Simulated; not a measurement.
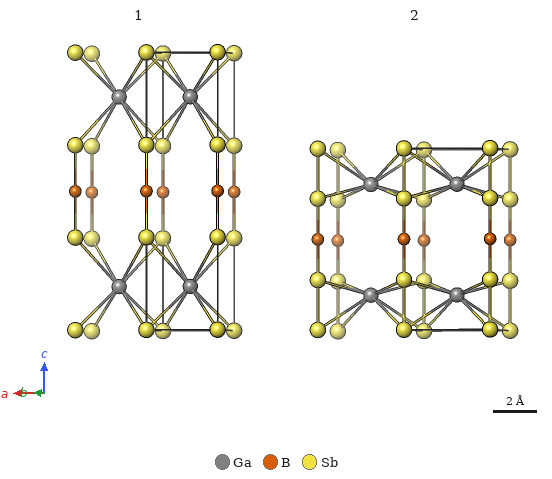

Two geometries of solid Ga2BSb3 (a generated structure, set up in P4/mmm) (coarse preliminary run), drawn at one scale. One is the start of a relaxation, the other its converged end. Style: ball-and-stick. Shown: the cell of the calculation, repeated 2 × 1 × 1 with one cell outlined, from a free direction.

These are results of DFT PBE, scalar-relativistic, plane waves, PAW, not measurements. Set-up: plane-wave cutoff 420 eV; k-point mesh 4 × 4 × 2; occupations gaussian; smearing width 0.1 eV; no spin polarisation; cell and atoms relaxed; force threshold 0.04 eV/Å; at most 70 steps.

Which geometry has the lower energy?

Answer. Structure 1 is the relaxed one. The energy falls by 6.182 eV per cell of the calculation in 22 accepted moves (26 points after the start). Largest force component: 4.3 eV/Å at the start, 0.014 eV/Å at the end. The pressure goes from 24.00 to −0.04 GPa. The line search rejected the trial step at point 8 of the run, counted from 0. At 3 points the geometry stayed and the basis and grid were re-selected for the new cell (energy shift of 0.228 eV per cell of the calculation at most each time). The largest moves relative to the cell, 0.75 Å, are those of Sb atoms. Largest moves by element: Sb 0.75 Å, Ga 0.47 Å. B stays in place. The volume changes by +4.4 %, with a = b 4.113 → 3.397 Å (−17.4 %), c 8.433 → 12.908 Å (+53.1 %). Some distances before and after: Sb–Sb 2.322 → 4.305 Å, Ga–Sb 2.986 → 3.299 Å, B–Sb 1.894 → 2.148 Å, Ga–Sb 3.340 → 3.154 Å. Near contacts open: Sb–Sb (2.32 → 4.31 Å). The space group stays P4/mmm (No. 123).

Limits of the set-up: the k-point mesh may be coarse for a cell with partly filled bands.

Cost: the PBE cell relaxation behind this (6 atoms in its input) took 4.7 min on one thread of Intel Xeon at 2.7 GHz, with a peak memory of 0.47 GiB. The command was `dft run input.yaml --threads 1 --pin off --max-ram 2560MiB --backend cpu --events-out ev --progress --plain --runs-dir out`. The host was shared with other jobs. The program was a development build.
